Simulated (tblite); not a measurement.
## Molecular dynamics, with input and output: C$_{4}$N$_{4}$Si

The run: molecular dynamics of C$_{4}$N$_{4}$Si. Method and program: GFN2-xTB Langevin dynamics, gas phase (tblite 0.8.0).

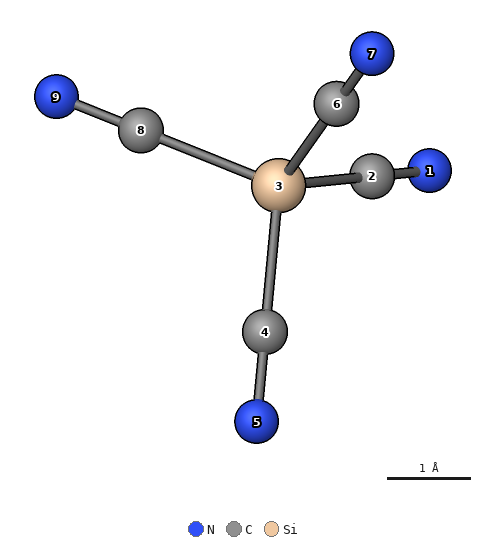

**Figure 1.** The input geometry (ball-and-stick view, seen at a tilt; atoms are numbered from 1 in the order of the input). Bond lengths as drawn: C–N 1.14 Å and C–Si 1.86 Å.

## Input file
```
{"job": {"kind": "md", "xc": "GFN2-xTB", "basis": "xTB", "temperature": 400, "steps": 2000, "every": 50}, "charge": 0, "multiplicity": 1}
N      0.233907     2.720964    -1.268061
C      0.144196     1.687723    -0.786974
Si     0.000557     0.001803    -0.003112
C     -0.924330    -1.140849    -1.150451
N     -1.490935    -1.842509    -1.852971
C      1.705884    -0.682518     0.313679
N      2.751593    -1.101489     0.508266
C     -0.921143     0.139879     1.612034
N     -1.486166     0.222988     2.602409
```

The first line tells a small driver script what to run in tblite; the rest is the geometry in Å.

Hardware: 1 CPU thread, shared host.

Run as:
```bash
OMP_NUM_THREADS=1 python <driver script> task.json out
```

## Output
```
t/fs     T/K      E/eV
    0.0   372.1   -591.73806
   25.0   192.4   -591.59595
   50.0   265.3   -591.52535
   75.0   227.6   -591.41153
  100.0   414.4   -591.43731
  125.0   221.6   -591.31984
  150.0   255.4   -591.31957
  175.0   494.2   -591.46168
  200.0   470.7   -591.50286
  225.0   287.2   -591.41417
  250.0   271.2   -591.43840
  275.0   304.0   -591.56642
  300.0   312.6   -591.48428
  325.0   241.8   -591.40612
  350.0   384.9   -591.58709
  375.0   218.6   -591.49128
  400.0   366.3   -591.53354
  425.0   272.4   -591.35758
  450.0   362.7   -591.52280
  475.0   226.3   -591.41361
  500.0   288.8   -591.49685
  525.0   315.2   -591.43294
  550.0   302.0   -591.39152
  575.0   393.7   -591.48184
  600.0   434.0   -591.48073
  625.0   262.8   -591.29405
  650.0   462.9   -591.49909
  675.0   261.5   -591.35485
  700.0   360.1   -591.43975
  725.0   210.9   -591.29078
  750.0   449.9   -591.50488
  775.0   241.9   -591.40917
  800.0   320.0   -591.52574
  825.0   309.1   -591.58283
  850.0   320.9   -591.41519
  875.0   315.2   -591.50305
  900.0   483.5   -591.56456
  925.0   296.0   -591.32253
  950.0   463.2   -591.46916
  975.0   351.6   -591.29672
 1000.0   472.0   -591.46539
```

## Trajectory as extended XYZ (Å, eV, eV/Å), 11 of the 41 frames kept, from step=0 to step=40
```
9
Properties=species:S:1:pos:R:3:forces:R:3 step=0 time_fs=0.0 energy=-591.73806 temperature=372.1
N     0.2339    2.7210   -1.2681   -0.0018  -0.0032   0.0020
C     0.1442    1.6877   -0.7870    0.0012   0.0017  -0.0004
Si    0.0006    0.0018   -0.0031   -0.0027   0.0007  -0.0013
C    -0.9243   -1.1408   -1.1505    0.0039   0.0032   0.0056
N    -1.4909   -1.8425   -1.8530   -0.0034  -0.0026  -0.0046
C     1.7059   -0.6825    0.3137   -0.0020   0.0019  -0.0008
N     2.7516   -1.1015    0.5083    0.0055  -0.0028   0.0008
C    -0.9211    0.1399    1.6120   -0.0005  -0.0001  -0.0019
N    -1.4862    0.2230    2.6024   -0.0003   0.0013   0.0005
9
Properties=species:S:1:pos:R:3:forces:R:3 step=4 time_fs=100.0 energy=-591.43731 temperature=414.4
N     0.0004    2.8733   -0.8115    0.4998  -1.7666   0.4409
C     0.1758    1.7621   -0.5332   -0.4996   1.0482  -0.4365
Si    0.0330   -0.0641   -0.0287   -0.0626   1.1440   0.1890
C    -1.0930   -1.0791   -1.0696   -0.7023  -1.0503  -1.1117
N    -1.7595   -1.8024   -1.6687    0.4865   0.6610   0.4727
C     1.6102   -1.0075    0.2250   -3.7519   2.4116  -0.7082
N     2.5393   -1.5755    0.4434    3.9214  -2.3921   0.8351
C    -1.1399    0.1370    1.4125    1.8186  -0.3224  -1.5031
N    -1.9291    0.2477    2.2066   -1.7099   0.2665   1.8219
9
Properties=species:S:1:pos:R:3:forces:R:3 step=8 time_fs=200.0 energy=-591.50286 temperature=470.7
N     0.3478    2.6457   -0.9305    0.1875   0.1234  -0.1578
C     0.3492    1.5381   -0.6532   -0.4371  -0.8919   0.5421
Si    0.0309   -0.2325    0.0002   -0.5267   0.4613  -0.6099
C    -1.1186   -1.1177   -1.2310    0.1575  -0.5000  -0.7623
N    -1.7076   -1.6916   -2.0405    0.5350   0.6925   0.9955
C     1.7230   -1.0438    0.2022   -1.4893   0.4626  -0.0376
N     2.6972   -1.6196    0.2972    0.8822  -0.3836   0.0874
C    -1.2000   -0.0760    1.4314    2.1050  -0.2435  -1.8996
N    -1.7820    0.1071    2.3782   -1.4141   0.2792   1.8421
9
Properties=species:S:1:pos:R:3:forces:R:3 step=12 time_fs=300.0 energy=-591.48428 temperature=312.6
N     0.3474    2.2977   -1.2866    0.3381  -1.5009   1.0961
C     0.4195    1.3352   -0.6444   -0.3537   1.5879  -0.9471
Si    0.1174   -0.2872    0.2301   -0.3119  -0.1300  -0.8757
C    -0.8498   -1.1211   -1.1690   -0.0929   0.0112  -0.0526
N    -1.4680   -1.4953   -2.0596    0.2943   0.0565   0.4214
C     1.7210   -1.2075    0.4642    1.7930  -0.8511  -0.1972
N     2.7511   -1.7405    0.4073   -1.8987   0.9344   0.2604
C    -1.0798   -0.0775    1.6335   -0.5767  -0.2871   2.3819
N    -1.6201   -0.0994    2.6633    0.8084   0.1793  -2.0872
9
Properties=species:S:1:pos:R:3:forces:R:3 step=16 time_fs=400.0 energy=-591.53354 temperature=366.3
N     0.6653    2.2072   -1.2746   -0.4838  -1.6007   1.1972
C     0.3825    1.2533   -0.6741    0.7399   3.3567  -1.9190
Si   -0.0249   -0.3637   -0.0140    0.0117  -1.4291   1.1960
C    -0.9935   -1.3319   -1.2356   -0.1712  -0.0797  -0.0401
N    -1.6672   -1.9611   -1.9051   -0.2824  -0.3107  -0.4335
C     1.6312   -1.1743    0.2493    0.5902  -0.6931   0.3451
N     2.5805   -1.7748    0.4929   -0.5147   0.4741  -0.2311
C    -0.9565   -0.4314    1.6088   -0.6335   0.8475   1.4958
N    -1.4685   -0.2249    2.6280    0.7437  -0.5650  -1.6105
9
Properties=species:S:1:pos:R:3:forces:R:3 step=20 time_fs=500.0 energy=-591.49685 temperature=288.8
N     0.3633    2.2755   -1.2946    0.1193  -0.9811   0.7711
C     0.2936    1.2838   -0.7077   -0.1809   1.3928  -0.9361
Si   -0.1352   -0.3906   -0.0609    0.0999  -0.0841   1.1637
C    -1.1328   -1.2214   -1.3692    0.5349   0.1706   0.5552
N    -1.4540   -1.9224   -2.2026   -0.6743  -0.5957  -0.9290
C     1.4655   -1.3498    0.2087    0.0449  -0.3363   0.8555
N     2.3100   -1.9556    0.7040   -0.4611   0.4629  -0.6751
C    -1.0752   -0.3626    1.6057   -0.1248  -0.2280   0.8039
N    -1.5592   -0.4380    2.6536    0.6421   0.1989  -1.6093
9
Properties=species:S:1:pos:R:3:forces:R:3 step=24 time_fs=600.0 energy=-591.48073 temperature=434.0
N    -0.2978    2.5031   -0.7749    0.3591  -1.7104   0.0627
C    -0.1652    1.3644   -0.6050   -0.3858   2.4027  -0.3007
Si   -0.2372   -0.3623    0.0030   -0.0428  -0.5940   0.8144
C    -1.0417   -1.5124   -1.2310    0.9956   1.8500   2.2212
N    -1.2833   -2.1167   -2.1453   -0.9009  -1.7267  -2.2831
C     1.4218   -1.1169    0.4133    1.2954  -1.2784   1.1095
N     2.2818   -1.7386    0.8871   -1.4059   1.2611  -1.0517
C    -1.1272   -0.1973    1.6711    0.0355  -0.2959  -0.7765
N    -1.7987   -0.1811    2.5946    0.0500   0.0916   0.2043
9
Properties=species:S:1:pos:R:3:forces:R:3 step=28 time_fs=700.0 energy=-591.43975 temperature=360.1
N    -0.7853    2.5175   -0.7822    0.2056  -0.2202   0.2278
C    -0.4395    1.5456   -0.2801   -0.1940   1.2534  -0.5185
Si   -0.1211   -0.1348    0.3459    0.5519  -0.9104   0.7543
C    -0.7149   -1.2057   -1.0280    0.6161   1.5684   1.6711
N    -1.0073   -2.0620   -1.6908   -0.9083  -2.2262  -2.1033
C     1.5343   -0.9685    0.7421    0.5533  -0.5160   0.6292
N     2.4003   -1.6305    1.1253   -0.9861   0.9546  -0.6281
C    -1.1297   -0.3588    1.9093    0.4960   0.2114  -0.3259
N    -1.5754   -0.3815    2.9588   -0.3345  -0.1149   0.2935
9
Properties=species:S:1:pos:R:3:forces:R:3 step=32 time_fs=800.0 energy=-591.52574 temperature=320.0
N    -0.9361    2.7405   -0.6354   -0.2280   1.1463  -0.3924
C    -0.6777    1.7670   -0.1145    0.3650  -1.6406   0.4496
Si   -0.3476   -0.0040    0.4631    0.1532   0.8352   0.1471
C    -0.9714   -1.1285   -0.8490    0.6814   1.8809   2.5258
N    -1.1732   -1.7460   -1.7563   -0.9128  -2.2974  -3.1428
C     1.4515   -0.4732    0.6215   -0.3542  -0.0633   0.4232
N     2.4327   -0.9511    0.9607    0.3321   0.0696  -0.1776
C    -1.2442   -0.2333    2.0723   -0.4738   0.2737   0.9402
N    -1.8129   -0.1891    3.0721    0.4373  -0.2044  -0.7732
9
Properties=species:S:1:pos:R:3:forces:R:3 step=36 time_fs=900.0 energy=-591.56456 temperature=483.5
N    -0.6402    2.9207    0.0703   -0.0814   0.8540  -0.1212
C    -0.7111    1.7848    0.0775    0.0984   0.3686  -0.3214
Si   -0.6135   -0.0083    0.3513   -0.0350  -1.4363   0.8081
C    -1.2526   -1.2888   -0.8652    0.6306   1.6797   1.3789
N    -1.6398   -1.9738   -1.6745   -0.6499  -1.2874  -1.3060
C     1.2095   -0.4280    0.5493   -0.3401   0.1007  -0.0155
N     2.3231   -0.6710    0.6267    0.0636  -0.0331   0.0358
C    -1.5959   -0.0757    1.9747   -0.1013  -0.3389   0.1685
N    -2.2108   -0.1415    2.9431    0.4150   0.0928  -0.6272
9
Properties=species:S:1:pos:R:3:forces:R:3 step=40 time_fs=1000.0 energy=-591.46539 temperature=472.0
N    -0.4811    3.0565    0.0836   -0.4552  -0.6310   0.1047
C    -0.7642    1.9465    0.1960    0.4048   2.2065  -0.3147
Si   -0.7317    0.1452    0.3222   -0.5354  -1.6362   0.1140
C    -1.5344   -0.8583   -1.0340    0.2755   0.0174  -0.3369
N    -1.8777   -1.5022   -1.9164   -0.1040   0.1057   0.2017
C     1.1067   -0.1229    0.3112    1.7707  -0.3184   0.5607
N     2.2483   -0.2269    0.4663   -1.5810   0.1017  -0.3735
C    -1.6915   -0.3995    1.8325   -1.6667  -0.2465   3.2205
N    -2.2999   -0.5734    2.8240    1.8914   0.4008  -3.1764
```

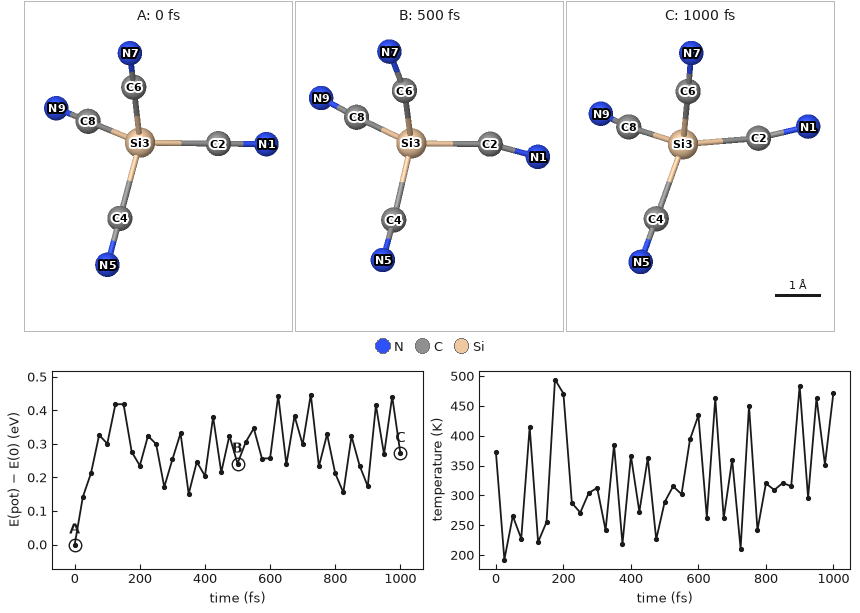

**Figure 2.** Frames of the molecular dynamics (ball-and-stick, seen at a tilt) above the curves, on which the letters mark them. The trajectory kept here has 41 frames over 1000 fs. The temperature starts at 372 K, ranges from 192 to 494 K and averages 348 K over the second half. The potential energy ends 0.273 eV above its first value. After an unweighted best fit of the last frame on the first, the root-mean-square displacement is 0.26 Å, and N1 has moved furthest (0.47 Å).

## Summary

```csv
quantity,value
outcome,finished
mean temperature over the second half,348 K
trajectory,"41 frames kept, 1000 fs"
wall time,37 s
peak memory,0.18 GiB
```

Hardware used: one thread of Intel Xeon at 2.5 GHz. The machine was shared with other jobs.
